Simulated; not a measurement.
**InSb wire along [100], 6 atoms a period, H-terminated: bands by functional and under strain**

Aim: is the InSb wire along [100], 6 atoms a period, H-terminated a metal or a semiconductor?

Main program and level: unnamed code; DFT PBE, plane waves, PAW; relaxation of a wire's period, in the first sound run; inputs show where later runs differ.

### 1. The starting structure

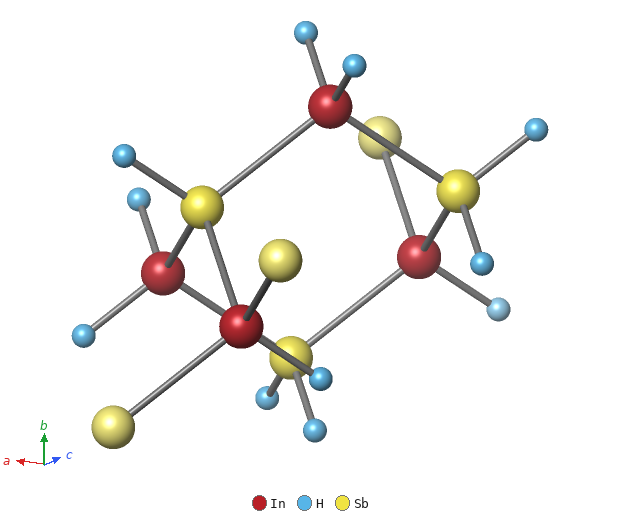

The cell as given, at a slant to the c axis (indium red, hydrogen blue, antimony yellow). Some periodic images of atoms are drawn too.

The cell holds 16 atoms: 3 In, 10 H and 3 Sb. Cell: a = 13.811 Å, b = 13.811 Å, c = 6.630 Å, α = 90.0°, β = 90.0°, γ = 90.0°. Vacuum lies along a and b. The structure's axis is c.

### 2. Relaxing the period

Band widths follow the bond lengths, so the wire is relaxed first. The atoms and the third cell vector are free; the box across stays fixed as vacuum. A Fermi-Dirac smearing is set since the result may be a metal. The pressure printed is a third of the stress's trace over the whole box, vacuum included; only the stress along the axis is relaxed.

Input file input.yaml:

```yaml
crystal:
  lattice:
    - [13.811, 0.0, 0.0]
    - [0.0, 13.811, 0.0]
    - [0.0, 0.0, 6.63]
  atoms:
    - { symbol: In, position: [0.439350009, 0.439350009, 0.0] }
    - { symbol: H, position: [0.632519437, 0.632519437, 0.097607395] }
    - { symbol: H, position: [0.364939504, 0.364939504, 0.15500505] }
    - { symbol: Sb, position: [0.559363042, 0.559363042, 0.25] }
    - { symbol: H, position: [0.364939504, 0.75378658, 0.34499495] }
    - { symbol: H, position: [0.75378658, 0.364939504, 0.34499495] }
    - { symbol: In, position: [0.439350009, 0.679376075, 0.5] }
    - { symbol: In, position: [0.679376075, 0.439350009, 0.5] }
    - { symbol: H, position: [0.246180581, 0.486206647, 0.597607395] }
    - { symbol: H, position: [0.486206647, 0.246180581, 0.597607395] }
    - { symbol: H, position: [0.513760513, 0.75378658, 0.65500505] }
    - { symbol: H, position: [0.75378658, 0.513760513, 0.65500505] }
    - { symbol: Sb, position: [0.319336976, 0.559363042, 0.75] }
    - { symbol: Sb, position: [0.559363042, 0.319336976, 0.75] }
    - { symbol: H, position: [0.246180581, 0.632519437, 0.902392605] }
    - { symbol: H, position: [0.632519437, 0.246180581, 0.902392605] }
kpoints:
  mp_grid: { grid: [1, 1, 13] }
scf:
  occupations: { method: fermi_dirac, width: 0.05 }
hamiltonian:
  xc: pbe
relax:
  cell: { fix: [a, b, alpha, beta, gamma] }
  max_steps: 60
```

The run is started by

```sh
$ dft run input.yaml --threads 4 --pin off --max-ram 16384MiB --backend cpu --events-out ev --progress --plain --runs-dir out
```

Numbers of over 12 decimals in the logs are rounded to 6 here.

What it wrote:

```text
Engine: dft, aarch64-unknown-linux-gnu
Pseudopotentials: kind: paw
Pseudopotential: In, paw, valence charge 13, recommended cutoff 420 eV (normal), In.paw
Pseudopotential: H, paw, valence charge 1, recommended cutoff 420 eV (normal), H.paw
Pseudopotential: Sb, paw, valence charge 15, recommended cutoff 420 eV (normal), Sb.paw
Functional definition: PBE
  parameter kappa = 0.804
  parameter beta = 0.066725
  exchange = pbe_x(kappa = kappa, mu = beta*pi^2/3)
  correlation = pbe_c(beta = beta)
Crystal: 16 atoms, lattice volume = 1264.631 Å³
Basis set: ecut = 420 eV, 24659 PW (Γ), exchange–correlation on 192×192×90 points (8 copies of the dense FFT grid, shifted against one another)
Bands: 63, of which v1, the nominal top of the filled ones, is band 47 counted from 1 (46 counted from 0)
Symmetry: 2 space group operations
Space group: Cm (ITA 8), of the structure as read, at distance tolerance 1.1e-4 Å
k-points: 7 of 13 (time reversal used)
Non-local potential: In, projectors of the file, l = 0: 2, l = 1: 2, l = 2: 2, l = 3: 2
Non-local potential: H, projectors of the file, l = 0: 2, l = 1: 1
Non-local potential: Sb, projectors of the file, l = 0: 2, l = 1: 2, l = 2: 2, l = 3: 2
PAW form: soft (Blöchl's): semilocal exchange-correlation on the pseudo side does not see the compensation charge
PAW one-centre angular grid: In, 590 points (default); XC on 64 Gauss nodes
PAW one-centre angular grid: H, 110 points (default); XC on 64 Gauss nodes
PAW one-centre angular grid: Sb, 590 points (default); XC on 64 Gauss nodes
Initial density: superposition of atomic densities (neutral atoms: chi_scale 0, normalization atom), corrected by the library's trained network
Initial wavefunctions: pseudopotential atomic-orbital guess
Functional: x = pbe(κ = 0.804, μ = 0.219515), c = pbe(β = 0.066725)
SCF iter   1: F=—  HF=-36400.988585 eV  |F-HF|=—  |Δ(HF+E_count)|=         —  Δρ=2.37e-3  dr2=2.41e-1  ethr=1.77e-3  ⟨swp⟩=9.3  Hψ=2255  notcnv=0  defer=14
preconditioner: auto → Resta (q_TF=auto, 1.769 Å⁻¹)  ε∞=1.4  [insulator: Δε(μ)=3.019 eV  Ē_g=12.674 eV  σ=0.050 eV  W_gap=1.00  n_scr=118 (ndim 8)  ℏωp=8.4 eV  f_vac=0.688  D(μ)=0.00/eV (n_scr^D=0)  ε∞_Penn≈1.4  vacuum switching on, ρ_ref=1.2e-2 e/Å³]
SCF iter   2: F=—  HF=-36400.917398 eV  |F-HF|=—  |Δ(HF+E_count)|=   7.12e-2  Δρ=8.14e-4  dr2=1.66e-2  ethr=2.56e-4  ⟨swp⟩=3.4  Hψ=706  notcnv=0  defer=57
SCF iter   3: F=—  HF=-36400.918190 eV  |F-HF|=—  |Δ(HF+E_count)|=   7.92e-4  Δρ=3.49e-4  dr2=2.85e-3  ethr=1.77e-5  ⟨swp⟩=2.7  Hψ=751  notcnv=0  defer=57
SCF iter   4: F=—  HF=-36400.919098 eV  |F-HF|=—  |Δ(HF+E_count)|=   9.08e-4  Δρ=1.75e-4  dr2=5.16e-4  ethr=3.03e-6  ⟨swp⟩=2.0  Hψ=447  notcnv=0  defer=57
SCF iter   5: F=—  HF=-36400.919481 eV  |F-HF|=—  |Δ(HF+E_count)|=   3.83e-4  Δρ=3.18e-5  dr2=1.85e-5  ethr=5.49e-7  ⟨swp⟩=2.0  Hψ=484  notcnv=0  defer=57
SCF iter   6: F=—  HF=-36400.919571 eV  |F-HF|=—  |Δ(HF+E_count)|=   9.04e-5  Δρ=1.22e-5  dr2=2.41e-6  ethr=1.97e-8  ⟨swp⟩=2.0  Hψ=665  notcnv=0  defer=57
SCF iter   7: F=—  HF=-36400.919572 eV  |F-HF|=—  |Δ(HF+E_count)|=   8.04e-7  Δρ=3.97e-6  dr2=2.59e-7  ethr=2.57e-9  ⟨swp⟩=3.0  Hψ=713  notcnv=0  defer=57
SCF iter   8: F=-36400.919572 eV  HF=-36400.919572 eV  |F-HF|=1.52e-8  |Δ(HF+E_count)|=   1.87e-7  Δρ=1.02e-6  dr2=1.63e-8  ethr=1.06e-10  ⟨swp⟩=5.0  Hψ=1440  notcnv=0
SCF 1 converged in 8 iterations: F = -36400.919572 eV  dr2 = 1.63e-8
  greatest PAW one-centre occupation: 0.995 electrons in one spin orbital (limit 2), on the Sb atom at site 13 (counted from 0), in its partial waves of l = 2
relax step   1: F+E_penalty+E_count = -36400.91957242 eV  Δ(F+E_penalty+E_count) = +0.000e0 eV  max|allowed force component| = 1.178e0 eV/Å  Δτ_max = 0.0000 Å  P = -0.367 GPa  Ω = 1264.631 Å³  fix = [a, b, alpha, beta, gamma]  reactions: a -0.366, b -0.366 GPa; alpha +0.131, beta +0.131, gamma +0.103 GPa/rad  (8 SCF iters, dr2 threshold 1.00e-7 eV, accepted)
Crystal: 16 atoms, lattice volume = 1261.779 Å³
Basis set: ecut = 420 eV, 24587 PW (Γ), exchange–correlation on 192×192×90 points (8 copies of the dense FFT grid, shifted against one another)
Initial density: handed on by an earlier stage of this run
Initial wavefunctions: those handed on with the density
iter 1 solved again at ethr=4.02e-4 eV; its pass at ethr=3.10e-3 eV (dr2=3.78e-1 eV) is discarded
SCF iter   1: F=—  HF=-36401.679447 eV  |F-HF|=—  |Δ(HF+E_count)|=         —  Δρ=5.50e-3  dr2=3.82e-1  ethr=4.02e-4  ⟨swp⟩=4.0  Hψ=2320  notcnv=0
preconditioner: auto → Resta (q_TF=auto, 1.770 Å⁻¹)  ε∞=1.4  [insulator: Δε(μ)=3.273 eV  Ē_g=12.673 eV  σ=0.050 eV  W_gap=1.00  n_scr=118 (ndim 8)  ℏωp=8.4 eV  f_vac=0.694  D(μ)=0.00/eV (n_scr^D=0)  ε∞_Penn≈1.4  vacuum switching on, ρ_ref=1.2e-2 e/Å³]
SCF iter   2: F=—  HF=-36401.579379 eV  |F-HF|=—  |Δ(HF+E_count)|=   1.00e-1  Δρ=2.72e-3  dr2=5.31e-2  ethr=4.02e-4  ⟨swp⟩=4.6  Hψ=823  notcnv=0
SCF iter   3: F=—  HF=-36401.575005 eV  |F-HF|=—  |Δ(HF+E_count)|=   4.37e-3  Δρ=8.22e-4  dr2=9.73e-3  ethr=5.65e-5  ⟨swp⟩=2.9  Hψ=853  notcnv=0  defer=68
SCF iter   4: F=—  HF=-36401.573904 eV  |F-HF|=—  |Δ(HF+E_count)|=   1.10e-3  Δρ=2.08e-4  dr2=1.06e-3  ethr=1.03e-5  ⟨swp⟩=2.1  Hψ=636  notcnv=0  defer=68
SCF iter   5: F=—  HF=-36401.573885 eV  |F-HF|=—  |Δ(HF+E_count)|=   1.89e-5  Δρ=5.80e-5  dr2=3.70e-5  ethr=1.13e-6  ⟨swp⟩=2.6  Hψ=646  notcnv=0  defer=68
SCF iter   6: F=—  HF=-36401.573905 eV  |F-HF|=—  |Δ(HF+E_count)|=   2.01e-5  Δρ=1.52e-5  dr2=3.22e-6  ethr=3.93e-8  ⟨swp⟩=3.0  Hψ=730  notcnv=0  defer=68
SCF iter   7: F=-36401.573907 eV  HF=-36401.573907 eV  |F-HF|=2.83e-8  |Δ(HF+E_count)|=   1.52e-6  Δρ=4.59e-6  dr2=3.10e-7  ethr=1.70e-9  ⟨swp⟩=5.0  Hψ=1417  notcnv=0
SCF 2 converged in 7 iterations: F = -36401.573907 eV  dr2 = 3.10e-7
relax step   2: F+E_penalty+E_count = -36401.57390686 eV  Δ(F+E_penalty+E_count) = -6.543e-1 eV  max|allowed force component| = 5.633e-1 eV/Å  Δτ_max = 0.1946 Å  P = -0.049 GPa  Ω = 1261.779 Å³  energy of the carried Pulay correction = +3.516e-4 eV  fix = [a, b, alpha, beta, gamma]  reactions: a -0.080, b -0.080 GPa; alpha +0.017, beta +0.017, gamma -0.075 GPa/rad  (7 SCF iters, dr2 threshold 1.60e-6 eV, accepted)
Crystal: 16 atoms, lattice volume = 1262.167 Å³
iter 1 solved again at ethr=2.31e-4 eV; its pass at ethr=3.10e-3 eV (dr2=2.17e-1 eV) is discarded
SCF iter   1: F=—  HF=-36401.702794 eV  |F-HF|=—  |Δ(HF+E_count)|=         —  Δρ=5.01e-3  dr2=2.22e-1  ethr=2.31e-4  ⟨swp⟩=3.9  Hψ=2187  notcnv=0
[...]
relax step  16: F+E_penalty+E_count = -36401.72544064 eV  Δ(F+E_penalty+E_count) = -4.804e-6 eV  max|allowed force component| = 8.201e-3 eV/Å  Δτ_max = 0.0246 Å  P = -0.003 GPa  Ω = 1293.665 Å³  energy of the carried Pulay correction = -3.534e-3 eV  fix = [a, b, alpha, beta, gamma]  reactions: a -0.006, b -0.006 GPa; alpha +0.000, beta +0.000, gamma +0.002 GPa/rad  (7 SCF iters, dr2 threshold 2.01e-8 eV, accepted)
relax step  17: F+E_penalty+E_count = -36401.72495546 eV  Δ(F+E_penalty+E_count) = +4.852e-4 eV  max|allowed force component| = 1.011e-2 eV/Å  Δτ_max = 0.0215 Å  P = -0.005 GPa  Ω = 1299.999 Å³  energy of the carried Pulay correction = -4.295e-3 eV  fix = [a, b, alpha, beta, gamma]  reactions: a -0.007, b -0.007 GPa; alpha +0.000, beta +0.000, gamma +0.002 GPa/rad  (9 SCF iters, accepted)
relax step  18: F+E_penalty+E_count = -36401.72426182 eV  Δ(F+E_penalty+E_count) = +6.936e-4 eV  max|allowed force component| = 8.506e-3 eV/Å  Δτ_max = 0.0271 Å  P = -0.004 GPa  Ω = 1307.563 Å³  energy of the carried Pulay correction = -5.198e-3 eV  fix = [a, b, alpha, beta, gamma]  reactions: a -0.006, b -0.006 GPa; alpha +0.000, beta +0.000, gamma +0.002 GPa/rad  (7 SCF iters, dr2 threshold 6.39e-9 eV, accepted)
relax step  19: F+E_penalty+E_count = -36401.72399614 eV  Δ(F+E_penalty+E_count) = +2.657e-4 eV  max|allowed force component| = 6.467e-3 eV/Å  Δτ_max = 0.0134 Å  P = -0.003 GPa  Ω = 1310.517 Å³  energy of the carried Pulay correction = -5.549e-3 eV  fix = [a, b, alpha, beta, gamma]  reactions: a -0.003, b -0.003 GPa; alpha +0.001, beta +0.001, gamma +0.001 GPa/rad  (8 SCF iters, accepted)
Basis set: ecut = 420 eV, 25635 PW (Γ), exchange–correlation on 192×192×96 points (8 copies of the dense FFT grid, shifted against one another)
Initial wavefunctions: pseudopotential atomic-orbital guess (no wavefunctions were taken with the density)
iter 1 solved again at ethr=8.09e-7 eV; its pass at ethr=3.10e-3 eV (dr2=7.60e-4 eV) is discarded
SCF iter   1: F=—  HF=-36401.725135 eV  |F-HF|=—  |Δ(HF+E_count)|=         —  Δρ=7.80e-5  dr2=4.77e-6  ethr=8.09e-7  ⟨swp⟩=3.6  Hψ=3494  notcnv=0
preconditioner: auto → Resta (q_TF=auto, 1.759 Å⁻¹)  ε∞=1.4  [insulator: Δε(μ)=3.423 eV  Ē_g=12.756 eV  σ=0.050 eV  W_gap=1.00  n_scr=118 (ndim 8)  ℏωp=8.2 eV  f_vac=0.707  D(μ)=0.00/eV (n_scr^D=0)  ε∞_Penn≈1.4  vacuum switching on, ρ_ref=1.2e-2 e/Å³]
SCF iter   2: F=—  HF=-36401.728736 eV  |F-HF|=—  |Δ(HF+E_count)|=   3.60e-3  Δρ=3.90e-5  dr2=1.08e-6  ethr=5.07e-9  ⟨swp⟩=3.1  Hψ=961  notcnv=0
SCF iter   3: F=—  HF=-36401.730349 eV  |F-HF|=—  |Δ(HF+E_count)|=   1.61e-3  Δρ=4.98e-6  dr2=1.13e-7  ethr=1.15e-9  ⟨swp⟩=3.0  Hψ=713  notcnv=0
SCF iter   4: F=—  HF=-36401.730391 eV  |F-HF|=—  |Δ(HF+E_count)|=   4.29e-5  Δρ=9.68e-7  dr2=1.27e-8  ethr=1.21e-10  ⟨swp⟩=3.0  Hψ=901  notcnv=0
SCF iter   5: F=—  HF=-36401.730393 eV  |F-HF|=—  |Δ(HF+E_count)|=   1.26e-6  Δρ=3.57e-7  dr2=3.17e-9  ethr=1.35e-11  ⟨swp⟩=2.0  Hψ=770  notcnv=0
SCF iter   6: F=—  HF=-36401.730393 eV  |F-HF|=—  |Δ(HF+E_count)|=   1.48e-7  Δρ=1.05e-7  dr2=1.60e-10  ethr=3.37e-12  ⟨swp⟩=3.0  Hψ=770  notcnv=0
SCF iter   7: F=-36401.730393 eV  HF=-36401.730393 eV  |F-HF|=8.73e-11  |Δ(HF+E_count)|=   1.60e-8  Δρ=3.05e-8  dr2=2.37e-11  ethr=1.00e-12  ⟨swp⟩=5.0  Hψ=1414  notcnv=0
SCF 20 converged in 7 iterations: F = -36401.730393 eV  dr2 = 2.37e-11
relax step  20: F+E_penalty+E_count = -36401.73039292 eV  Δ(F+E_penalty+E_count) = -6.397e-3 eV  max|allowed force component| = 7.197e-3 eV/Å  Δτ_max = 0.0000 Å  P = -0.001 GPa  Ω = 1310.517 Å³  fix = [a, b, alpha, beta, gamma]  reactions: a -0.002, b -0.002 GPa; alpha +0.001, beta +0.001, gamma +0.001 GPa/rad  stress off target by 2.11e-3 GPa on what of the cell is left free  SCF on the basis re-selected at this cell (its energy is not comparable with the rows above)  (7 SCF iters)
basis re-selected at this cell: Δ(F+E_penalty+E_count) = -6.397e-3 eV, ΔP = +0.002 GPa vs the last step (what re-selecting the basis moved, of the pressure what is left beyond the Pulay correction that the steps carried, after the strain that the cell walked since its last selection, with what the two solves' SCF thresholds leave and, on support functions, any second-order correction that the steps lacked; it is no measure of the basis error at this ecutwfc). The dense FFT grid was sized anew with the basis: this SCF ran on 96×96×48 points, the steps before it on 96×96×45, so part of this shift can come from that change (see relax.cell in the input reference). [rest of the remark cut]
SCF converged after 7 iterations
Free energy (F): -36401.730393 eV
Harris-Foulkes:  -36401.730393 eV  (|F-HF|=8.73e-11)
Internal energy: -36401.730393 eV  (E = F + TS)
E sigma→0 (E₀):  -36401.730393 eV
Fermi energy:    -2.257175 eV
--- Per-component energies (eV) ---
  E_band       = -1688.432663
  E_kinetic    = 1475.715852
  E_local      = -27743.653350  (includes V_loc(G=0)·N_el)
  E_nonlocal   = 2206.099077
  E_hartree    = 12738.405380
  E_xc         = -1143.040255
  E_vxc        = -691.789738  (∫ρ·V_xc dr)
  E_paw        = -26202.291671  (= ΣΔE_a)
  E_vpaw       = -2411.604038  (= ΣTr[D̂ρ^β])
  E_aug_tail   = -0.011198  (compensation charges beyond the density's cutoff)
  E_ewald      = 2267.045772
  E_smearing   = -0.000000  (= −TS)
  E_closure    = 0.000000  (closes the sum)
  Σ components = -36401.730393   (vs F -36401.730393, Δ=0.00e0)
--- Forces (eV/Å), atoms counted from 1 ---
  atom   1  In    -0.00005046    -0.00005046    -0.00292897
  atom   2  H      0.00239264     0.00239264    -0.00184215
  atom   3  H     -0.00151353    -0.00151353     0.00024215
  atom   4  Sb    -0.00240200    -0.00240200     0.00384883
  atom   5  H      0.00041306     0.00035324    -0.00120519
  atom   6  H      0.00035324     0.00041306    -0.00120519
  atom   7  In     0.00142466     0.00184577     0.00319409
  atom   8  In     0.00184577     0.00142466     0.00319409
  atom   9  H      0.00306964     0.00404590     0.00303380
  atom  10  H      0.00404590     0.00306964     0.00303380
  atom  11  H     -0.00255931    -0.00315011    -0.00212824
  atom  12  H     -0.00315011    -0.00255931    -0.00212824
  atom  13  Sb    -0.00719726     0.00200976    -0.00085744
  atom  14  Sb     0.00200976    -0.00719726    -0.00085744
  atom  15  H      0.00366871    -0.00234989    -0.00169666
  atom  16  H     -0.00234989     0.00366871    -0.00169666
  max |Σ_I F_I| component: 8.09e-7 eV/Å
--- Stress (GPa, compression-positive) ---
       -0.001841      -0.001476      -0.001126
       -0.001476      -0.001841      -0.001126
       -0.001126      -0.001126       0.002107
  P = ⅓ Tr σ = -0.0005 GPa (-0.005 kbar)
--- Relaxed structure (19 steps of the walk, 18 accepted, 1 SCFs on fresh bases) ---
  F+E_penalty+E_count = -36401.73039292 eV   max|allowed force component| = 7.197e-3 eV/Å   (the final SCF, on the basis selected at the relaxed cell)
  cell:  # Å, volume = 1310.5167 Å³
    - [13.811, 0, 0]
    - [0, 13.811, 0]
    - [0, 0, 6.870563]
  atoms:
    - { symbol: In, position: [0.432713, 0.432713, 0.029528] }
    - { symbol: H, position: [0.610113, 0.610113, 0.116186] }
    - { symbol: H, position: [0.350725, 0.350725, 0.127527] }
    - { symbol: Sb, position: [0.545847, 0.545847, 0.286206] }
    - { symbol: H, position: [0.339933, 0.729153, 0.318006] }
    - { symbol: H, position: [0.729153, 0.339933, 0.318006] }
    - { symbol: In, position: [0.433365, 0.696370, 0.472750] }
    - { symbol: In, position: [0.696370, 0.433365, 0.472750] }
    - { symbol: H, position: [0.254356, 0.503925, 0.652038] }
    - { symbol: H, position: [0.503925, 0.254356, 0.652038] }
    - { symbol: H, position: [0.509950, 0.769222, 0.607831] }
    - { symbol: H, position: [0.769222, 0.509950, 0.607831] }
    - { symbol: Sb, position: [0.344342, 0.568559, 0.763977] }
    - { symbol: Sb, position: [0.568559, 0.344342, 0.763977] }
    - { symbol: H, position: [0.267571, 0.634814, 0.906980] }
    - { symbol: H, position: [0.634814, 0.267571, 0.906980] }
```

Elapsed: 4.4 min, on 4 threads of Arm Neoverse V1, shared host; peak memory 2.1 GiB; 17 min of CPU time.

The steps of the relaxation:

```csv
step,energy less that of the first step (eV),largest force component (eV/Å),pressure (GPa),volume (Å³)
1,0.0000,1.1779,-0.37,1264.63
2,-0.6543,0.5633,-0.05,1261.78
3,-0.7418,0.1715,0.04,1262.17
4,-0.7726,0.0819,0.01,1264.20
5,-0.7937,0.0512,0.00,1269.47
6,-0.7671,0.1442,-0.02,1259.31
7,-0.8016,0.0145,0.01,1266.47
8,-0.8042,0.0073,0.00,1268.53
9,-0.8055,0.0305,-0.01,1273.26
10,-0.8059,0.0239,0.01,1274.72
11,-0.8063,0.0114,0.01,1276.66
12,-0.8064,0.0119,0.00,1280.16
13,-0.8062,0.0191,0.00,1283.69
14,-0.8059,0.0131,0.00,1287.36
15,-0.8059,0.0179,0.00,1288.91
16,-0.8059,0.0082,0.00,1293.67
17,-0.8054,0.0101,0.00,1300.00
18,-0.8047,0.0085,0.00,1307.56
19,-0.8044,0.0065,0.00,1310.52
20*,-0.8108,0.0072,0.00,1310.52
```

Relaxation steps marked * repeat the geometry before them on a plane-wave basis chosen anew for their cell, so energy and pressure can jump there. Relaxation step 6 was tried and not accepted.

Forces are held to the 2 operations that the run works with; a distortion that breaks them can't arise in this run.

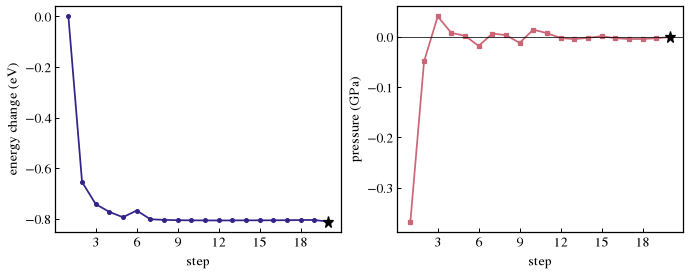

Energy and pressure along the relaxation. Stars mark steps on a basis chosen anew.

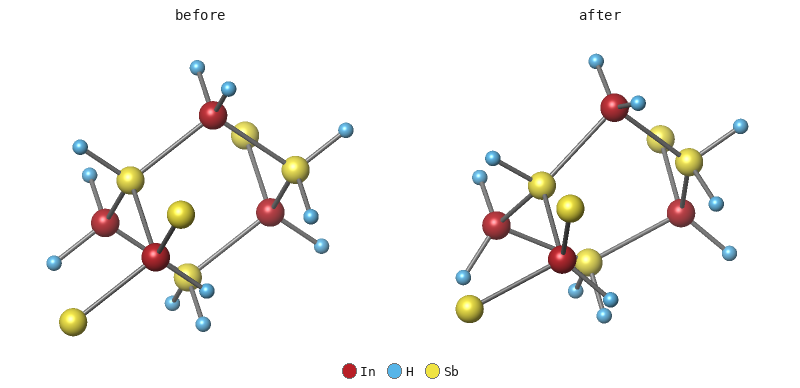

Before and after, at one scale.

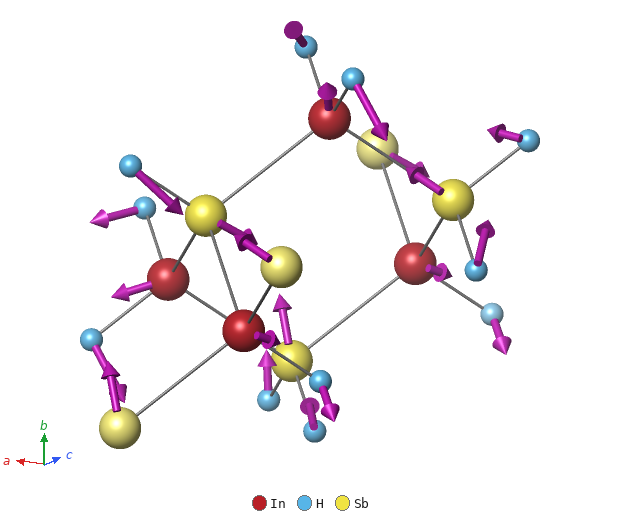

Displacements in the relaxation, exaggerated, measured against the changing cell; the longest in the cell stands for 0.52 Å. Some periodic images of atoms are drawn too.

```csv
cell as run,before,after,change
c (Å),6.630,6.871,+3.6 %
```

The atoms that moved most (Å, along periodic axes as changes of fractional coordinates times the final cell, across vacuum about the mean position):

```csv
atom,dx,dy,dz,length
H6,-0.340,-0.345,-0.185,0.519
H5,-0.345,-0.340,-0.185,0.519
H10,0.245,0.113,0.374,0.461
H9,0.113,0.245,0.374,0.461
H2,-0.309,-0.309,0.128,0.456
H11,-0.053,0.213,-0.324,0.391
H12,0.213,-0.053,-0.324,0.391
Sb13,0.345,0.127,0.096,0.380
```

Numbers from this step:

- cell length along the wire: 6.871 Å

The cell's length comes to 6.871 Å with spin left out.

(Continued in part 2 of 3.)

[Logs are printed without paths, hosts, clocks, repeated set-up lines and the standing remarks that a program may print on its own settings, such as how far it seeks lower states.]

[Hosts, paths, dates, database ids (printed as entryN), source tags and the programs' standing remarks are cut or masked in the printed files.]
